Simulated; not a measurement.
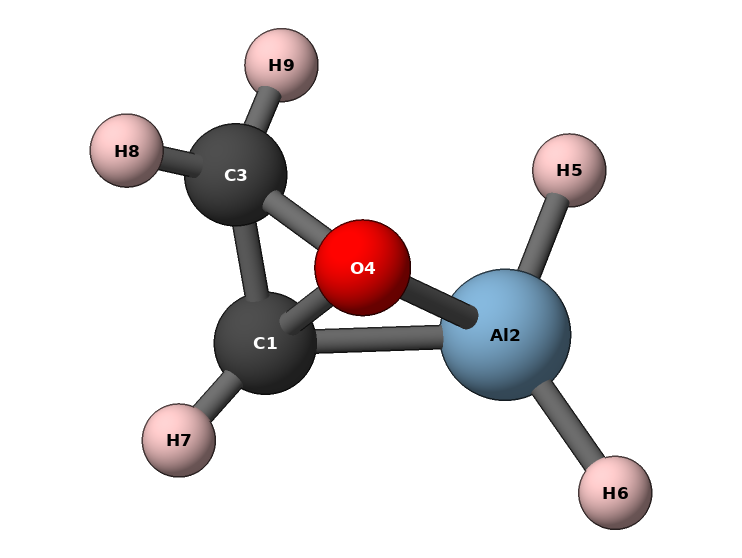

The questions are on Mulliken charges. Computed geometry: PBE-D4/def2-SVP optimisation. No frequency run is at hand to confirm it as a minimum. Properties computed with RKS PBE-D4/def2-SVP.

Q: Which atom carries the highest charge (most positive or least negative)?

A: Al2 (0.46 e).

Q: And the lowest?

A: O4 (−0.35 e).

List the Mulliken charges.

```csv
atom,value (e)
C1,−0.12
Al2,0.46
C3,0.13
O4,−0.35
H5,−0.16
H6,−0.15
H7,0.07
H8,0.06
H9,0.07
```

Mulliken values depend strongly on the basis set and can even reverse the polarity of a bond.

Time and hardware: the run behind this (9 atoms in its input) took 50 s on 2 threads of Intel Xeon Platinum 8488C. The host was shared, so the time is rough. The program was a development build.
